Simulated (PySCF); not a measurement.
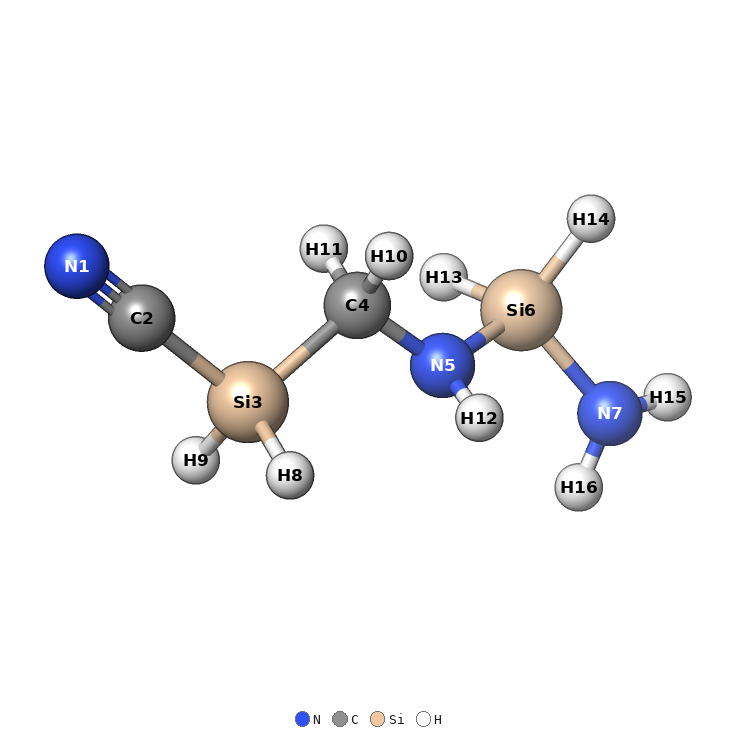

Computed geometry: GFN2-xTB optimisation. No frequency run is at hand to confirm it as a minimum. Properties computed with B3LYP/pcJ-1 indirect spin-spin coupling, non-relativistic, gas phase (PySCF 2.14.0). Isotopes: 13C, 1H, 15N, 29Si.

Give the spin–spin coupling constants of these pairs, with the number of bonds between them: C4/N5, Si6/N7, N7/H15, Si3/H10.

```
    pair  bonds apart  J (Hz)
  C4, N5            1    −6.5
 Si6, N7            1    14.0
 N7, H15            1   −74.7
Si3, H10            2    −3.3
```

The geometry is semi-empirical. Around Si such bond lengths and angles can be off by a tenth of an ångström or more and by several degrees, and values that hang on the shape move with them.

Time and hardware: the B3LYP/pcJ-1 indirect spin-spin coupling run behind this (16 atoms in its input) needed 2.2 min of wall time on one thread of Arm Neoverse V1, with a peak memory of 1.2 GiB. The host was shared with other jobs.
